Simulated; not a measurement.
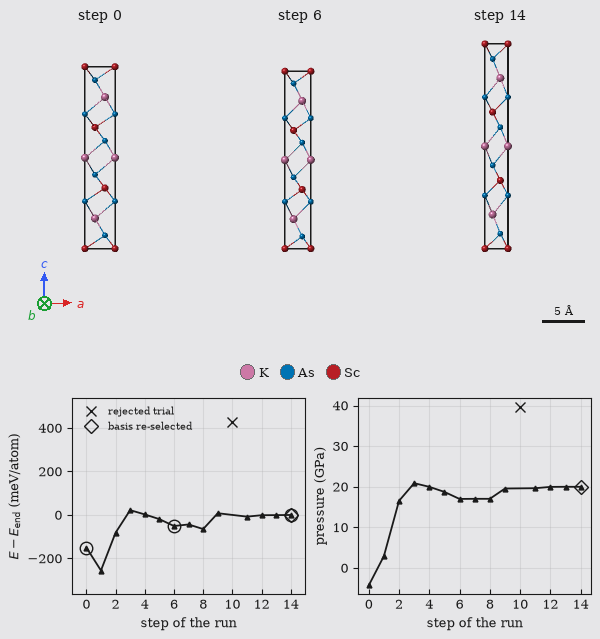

Frames of a relaxation of a crystal of KScAs2 (a generated structure, set up in R-3m), marked on the history of the run. A ball-and-stick model of the conventional cell (3 times the calculation's cell), seen along the b axis. Lengths and directions refer to the drawn axes.

The start is a swapped structure.

Computed with DFT, PAW plane waves, r2SCAN. Set-up: plane-wave cutoff 500 eV; k-point mesh 7 × 7 × 7; occupations cold; smearing width 0.1704 eV; no spin polarisation; cell and atoms relaxed; force threshold 0.03 eV/Å; at most 40 steps.

Question: What happens along the run?

Answer: The largest moves relative to the cell, 0.007 Å, are those of As atoms. K and Sc stay in place. The volume changes by −33.8 %, with a = b 4.232 → 3.245 Å (−23.3 %), c 22.140 → 24.919 Å (+12.6 %). Among the contacts that change: Sc–Sc 4.232 → 3.245 Å, As–As 4.232 → 3.245 Å, K–K 4.232 → 3.245 Å, As–Sc 2.931 → 2.619 Å. Among the angles between lasting bonds that change: K–As–K 82.7° → 65.9°, As–K–As 82.7° → 65.9°, As–K–As 97.3° → 114.1°. The space group stays R-3m (No. 166). After 12 accepted moves (14 points after the start) the energy has risen by 150 meV per atom. With the target pressure of 20 GPa, the enthalpy E + pV changes by −1059 meV per atom. The largest force component goes from 1.7 to under 0.0001 eV/Å. Pressure: −4.29 GPa at the start and 19.98 GPa at the end. The line search rejected the trial step at point 10 of the run. The SCF was repeated once at an unchanged geometry on a basis and grid sized afresh for the cell, which shifted the energy by 0.7 meV per atom at most. From step 0 to 6: As atoms move most (0.09 Å), volume −27.9 %, energy +98.8 meV per atom. From step 6 to 14: As atoms move most (0.12 Å), volume −8.3 %, energy +50.8 meV per atom.

| step | E − E(0), meV/atom | largest force component, eV/Å | pressure, GPa | volume, Å³/atom | note |
| --- | --- | --- | --- | --- | --- |
| 0 | 0.00 | 1.7280 | -4.29 | 28.618 |  |
| 1 | -105.79 | 1.0262 | 2.92 | 24.695 |  |
| 2 | 67.83 | 0.1242 | 16.53 | 21.200 |  |
| 3 | 171.82 | 0.0021 | 20.88 | 20.295 |  |
| 4 | 152.10 | 0.0237 | 19.98 | 20.447 |  |
| 5 | 130.49 | 0.1272 | 18.73 | 20.589 |  |
| 6 | 98.81 | 0.0324 | 17.00 | 20.642 |  |
| 7 | 105.97 | 0.4617 | 17.03 | 20.367 |  |
| 8 | 84.82 | 0.0800 | 17.03 | 19.820 |  |
| 9 | 157.64 | 0.5696 | 19.57 | 18.910 |  |
| 10 | 579.10 | 3.5024 | 39.72 | 17.206 | rejected |
| 11 | 141.94 | 0.0536 | 19.64 | 18.994 |  |
| 12 | 148.50 | 0.0000 | 19.97 | 18.941 |  |
| 13 | 148.92 | 0.0000 | 19.99 | 18.937 |  |
| 14 | 149.59 | 0.0000 | 19.98 | 18.937 | same geometry, new basis |

Run time: the run behind this (4 atoms in its input) took 3.7 min of wall time on 2 threads of Arm Neoverse V1. Command: `dft run input.yaml --threads 2 --pin off --max-ram 3584MiB --backend cpu --events-out ev --progress --plain --runs-dir out`. The host was shared, so the time is rough. The program was a development build.
